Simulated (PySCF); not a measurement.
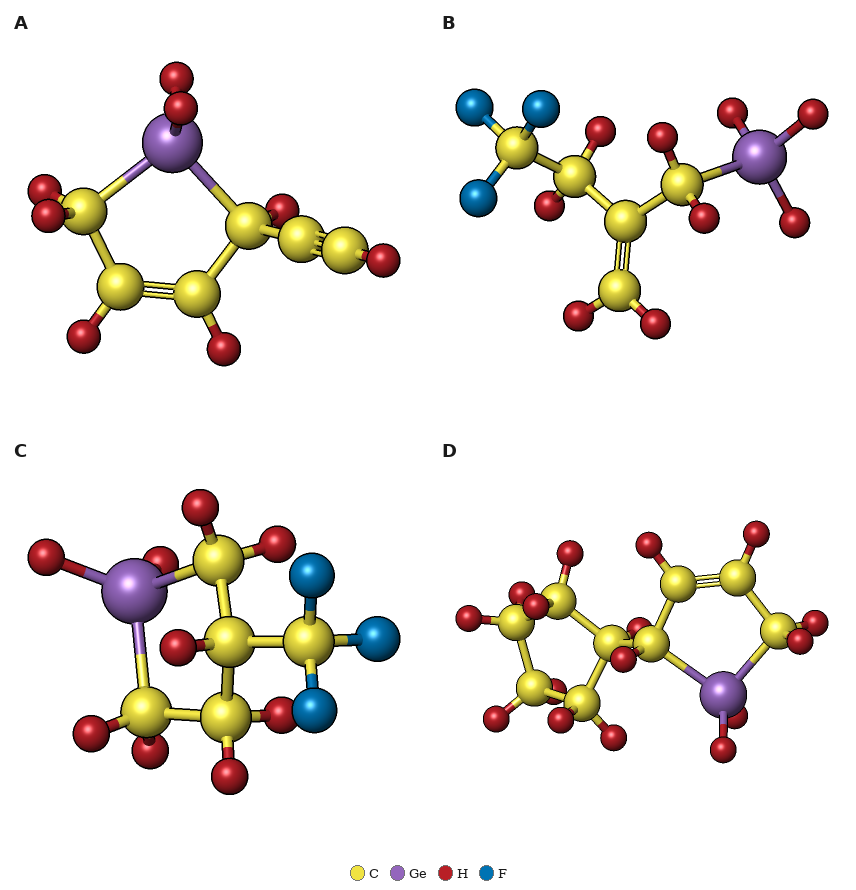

Figure drawn from computed geometries.

> Which panel belongs to which SMILES?
(1) C=C([CH2][GeH3])CC(F)(F)F
(2) C#C[C@H]1C=C[CH2][GeH2]1
(3) C1=C[C@@H](C2CCCC2)[GeH2][CH2]1
(4) FC(F)(F)[C@@H]1C[CH2][GeH2][CH2]1

A is (2), B is (1), C is (4), D is (3).

Cost: 4 timed runs behind this (inputs of 15 to 26 atoms) needed 93 s to 20 min of wall time each, on one thread of Arm Neoverse V1. The hosts were shared, so the times are rough.
